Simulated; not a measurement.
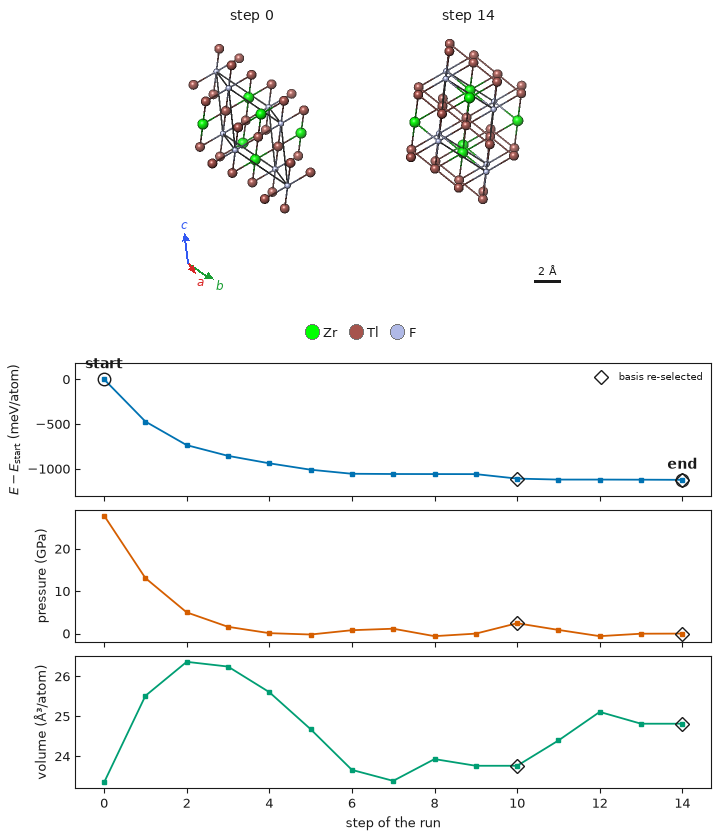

First and last geometry of a relaxation of a crystal of ZrTl2F (a generated structure, set up in I4/mmm) (coarse preliminary run), with the history of the run. The picture is a ball-and-stick view of the cell of the calculation, seen slightly off an axis.

The calculation used DFT PBE, scalar-relativistic, plane waves, PAW.

Input
```yaml
crystal:
  lattice:
    - [-2.49181477, 2.49181477, 3.75992317]
    - [2.49181477, -2.49181477, 3.75992317]
    - [2.49181477, 2.49181477, -3.75992317]
  atoms:
    - { symbol: Zr, position: [0.5, 0.5, 0.0] }
    - { symbol: Tl, position: [0.5, 0.0, 0.5] }
    - { symbol: Tl, position: [0.0, 0.5, 0.5] }
    - { symbol: F, position: [0.0, 0.0, 0.0] }
basis:
  ecutwfc: 420
kpoints:
  mp_grid: { grid: [6, 6, 6] }
hamiltonian:
  xc: pbe
scf:
  occupations: { method: gaussian, width: 0.1 }
  lower_state_search: "off"
output:
  forces: true
  stress: true
  eigenvalues: true
relax:
  adjacent_minimum: "off"
  f_tol: 0.04
  max_steps: 70
  cell: { stress_tol: 0.4 }
```

Command:
```bash
dft run input.yaml --threads 1 --pin off --max-ram 2560MiB --backend cpu --events-out ev --progress --plain --runs-dir out
```

**Did the run converge, and what did it change?**

It converged. After 12 accepted moves (14 points after the start) the energy has fallen by 1123 meV per atom. All forces vanish by symmetry, so only the cell relaxes. The pressure goes from 27.85 to 0.00 GPa. The SCF was repeated twice at an unchanged geometry on a basis and grid sized afresh for the cell, which shifted the energy by 50.0 meV per atom at most. No atom moves by more than 0.005 Å relative to the cell. Cell: a = b = c 5.153 → 5.060 Å (−1.8 %), α 122.2° → 107.2°, β 122.2° → 107.2°, γ 86.3° → 114.0°. Volume +6.3 %. Among the contacts that change: Tl2–Tl3 3.760 → 2.755 Å, Zr1–F4 3.760 → 2.755 Å, Tl2–F4 2.492 → 3.001 Å, Zr1–Tl2 2.492 → 3.001 Å. The space group stays I4/mmm (No. 139).

Limits of the set-up: without a dispersion correction the spacing of layers or molecules that only dispersion holds together is unreliable.

The PBE cell relaxation behind this (4 atoms in its input) took 55 s of wall time on one thread of AMD EPYC 7B13 (Zen 3), with a peak memory of 0.49 GiB. The host was shared, and the program was a development build.
